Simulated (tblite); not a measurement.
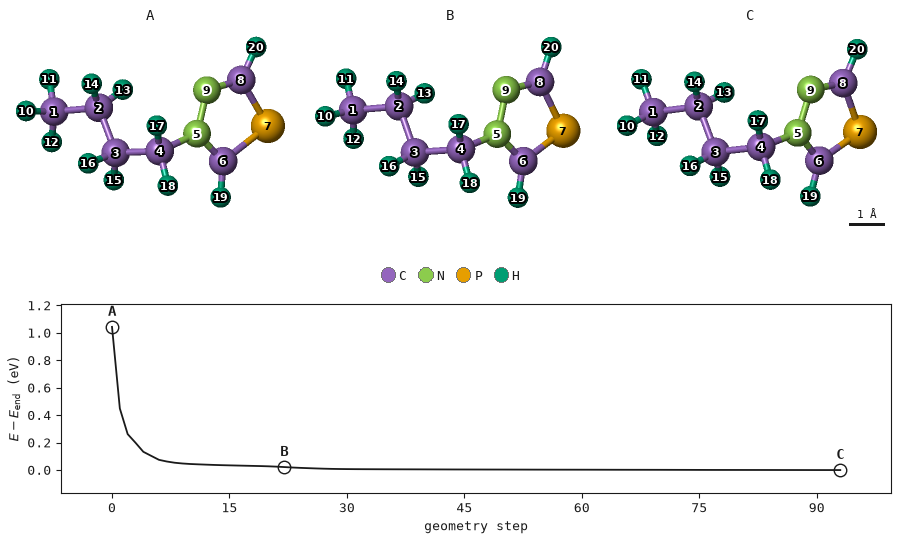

Frames of a relaxation of C₆H₁₁N₂P, marked on the history of the run. Style: ball-and-stick. Shown from a free direction.

The calculation used tblite 0.8.0, GFN2-xTB geometry optimisation, gas phase. 

Describe the path.

Answer. H10 moves most after the best rigid fit: 0.44 Å. By element the largest moves are H 0.44 Å, P 0.30 Å, C 0.16 Å, N 0.15 Å. Near-neighbour distances that change, for instance: C6–P7 1.925 → 1.722 Å, C3–C4 1.474 → 1.531 Å, C2–H14 1.135 → 1.092 Å, C1–H10 1.131 → 1.088 Å. Bond angles that change, for instance: P7–C8–H20 113.1° → 125.7°, N9–C8–H20 130.3° → 118.5°, N5–C6–H19 126.6° → 119.3°. Groups turn about C1–C2 by about 20°. Over 93 geometry steps the energy falls by 1.044 eV. From step 0 to 22: P7 moves most (0.19 Å), energy −1.022 eV. From step 22 to 93: H10 moves most (0.28 Å), energy −0.022 eV.

```json
{"step": "0", "E − E(0), eV": "0.0000"}
{"step": "1", "E − E(0), eV": "-0.5951"}
{"step": "2", "E − E(0), eV": "-0.7821"}
{"step": "3", "E − E(0), eV": "-0.8449"}
{"step": "4", "E − E(0), eV": "-0.9110"}
{"step": "5", "E − E(0), eV": "-0.9405"}
{"step": "6", "E − E(0), eV": "-0.9696"}
{"step": "7", "E − E(0), eV": "-0.9818"}
{"step": "8", "E − E(0), eV": "-0.9907"}
{"step": "9", "E − E(0), eV": "-0.9962"}
{"step": "10", "E − E(0), eV": "-1.0000"}
{"step": "14", "E − E(0), eV": "-1.0084"}
{"step": "19", "E − E(0), eV": "-1.0151"}
{"step": "23", "E − E(0), eV": "-1.0254"}
{"step": "27", "E − E(0), eV": "-1.0340"}
{"step": "32", "E − E(0), eV": "-1.0378"}
{"step": "36", "E − E(0), eV": "-1.0386"}
{"step": "41", "E − E(0), eV": "-1.0394"}
{"step": "45", "E − E(0), eV": "-1.0400"}
{"step": "49", "E − E(0), eV": "-1.0404"}
{"step": "54", "E − E(0), eV": "-1.0410"}
{"step": "58", "E − E(0), eV": "-1.0413"}
{"step": "62", "E − E(0), eV": "-1.0416"}
{"step": "67", "E − E(0), eV": "-1.0421"}
{"step": "71", "E − E(0), eV": "-1.0425"}
{"step": "76", "E − E(0), eV": "-1.0431"}
{"step": "80", "E − E(0), eV": "-1.0433"}
{"step": "84", "E − E(0), eV": "-1.0436"}
{"step": "89", "E − E(0), eV": "-1.0439"}
{"step": "93", "E − E(0), eV": "-1.0441"}
```

Run time: the GFN2-xTB geometry optimisation behind this (20 atoms in its input) took 1.1 s of wall time on one thread of Arm Neoverse N1, with a peak memory of 0.18 GiB. The host was shared with other jobs.
